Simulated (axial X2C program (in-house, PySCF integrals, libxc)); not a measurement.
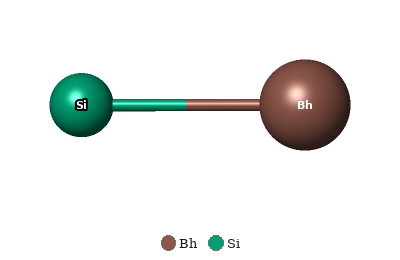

*The molecule at the reference distance of 2.357 Å.*

Relativistic diatomic calculation for BhSi⁺

System: BhSi⁺, single determinant with Ω = 3.
Method: HF, two-component X2C with atomic mean-field Coulomb and Gaunt terms, Bh dyall-cv3z, Si dyall-v3z (cores contracted) (axial X2C program (in-house, PySCF integrals, libxc)).

### Input
```
{"zs": [107, 14], "q": 1, "bas": ["dyall-cv3z", "dyall-v3z"], "levels": ["PBE0", "HF", "TPSS"], "cc": true, "r0": 2.57, "thr": -1.0, "nmax": 90, "npts": 10, "nst": 2, "ntry": 6}
```

The line is the task of a batch: nuclear charges, charge, bases, the levels to run, a first guess of the distance and further settings. This report covers HF with spin-orbit coupling. The log is that of the reference distance 2.357 Å.

Hardware: 1 thread of Intel Xeon @ 2.80GHz (Skylake/Cascade Lake), 24 GiB of memory available, shared host.

Launched within a batch (the task file carries these settings):
```bash
python <driver script> task.json out
```

### Log
```
two-component X2C + atomic mean field  HF
basis functions 267  fitting functions 1240  grid points 5081
iter        total energy     max residual
   1     -41987.413547651     3.09e+00
   2     -41987.470463004     2.11e-02
   3     -41987.476828233     2.08e-01
   4     -41987.483750892     2.83e-01
   5     -41987.486608918     1.05e-01
   6     -41987.488882995     1.03e-01
   7     -41987.489316914     5.36e-02
   8     -41987.489679829     2.09e-02
   9     -41987.489775277     2.38e-02
  10     -41987.489853671     8.52e-03
  11     -41987.489871691     2.70e-03
  12     -41987.489880719     4.91e-03
  13     -41987.489884316     1.74e-03
  14     -41987.489886105     8.96e-04
  15     -41987.489887011     1.33e-03
  16     -41987.489887842     8.08e-04
  17     -41987.489888375     6.58e-05
  18     -41987.489888741     4.74e-04
  19     -41987.489888958     4.41e-04
  20     -41987.489889073     1.49e-04
  21     -41987.489889115     4.59e-05
  22     -41987.489889126     6.73e-05
  23     -41987.489889128     2.49e-05
  24     -41987.489889129     1.40e-06
converged
one-electron -57215.40828916  Coulomb 15607.33913113  exact exchange -662.95306641  xc functional 0.00000000  nuclear repulsion 336.32051844  atomic mean-field constant -52.78818314
```

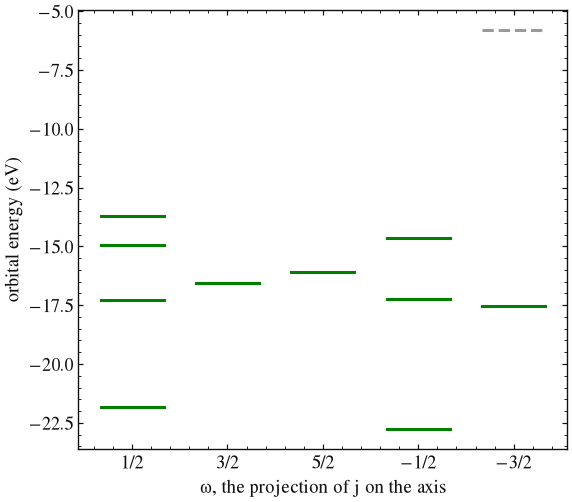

*Orbital energies near the frontier at 2.36 Å, filled (solid) and empty (dashed).*

The highest filled spinor (1/2; 57 % Si p, 24 % Bh d) lies at −13.70 eV, the lowest empty one (−3/2; 58 % Si p, 27 % Bh d) at −5.80 eV.

### What the run reported

```tsv
quantity	value
outcome	not converged in a step after the SCF shown
wall time	9.3 s
peak memory	0.7 GiB
```

### What went wrong

The SCF whose log is shown converged, but a later step did not. The run therefore gave no full result. Hartree–Fock lacks correlation, so it usually binds too weakly.
